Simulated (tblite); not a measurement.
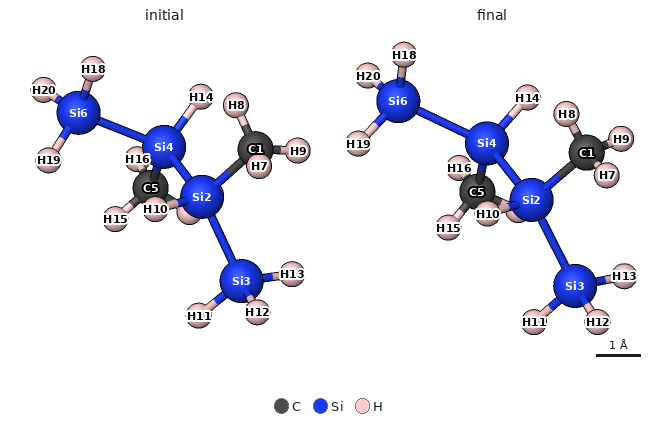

The structure of C$_{2}$H$_{14}$Si$_{4}$ before (left) and after (right) a relaxation, at one scale.

A ball-and-stick model, seen from a free direction.

Theory: tblite, GFN2-xTB geometry optimisation, gas phase. 

Describe what moved and what it gained.

Answer. The atom that moves furthest after the best rigid fit is an H atom (0.63 Å). Largest moves by element: H 0.63 Å, Si 0.36 Å, C 0.15 Å. Among the contacts that change: Si–Si 2.195 → 2.344 Å, Si–Si 2.225 → 2.325 Å, Si–Si 2.246 → 2.325 Å, C–Si 1.855 → 1.910 Å. Among the angles between lasting bonds that change: Si–Si–Si 107.1° → 117.9°, Si–Si–C 115.5° → 106.8°, Si–Si–H 108.3° → 115.3°. Among other motions, groups turn about C–Si by about 20°. Over 106 geometry steps the energy falls by 63.5 kJ/mol. Cost: 1.1 s on 1 thread of Arm Neoverse V1 (shared host).
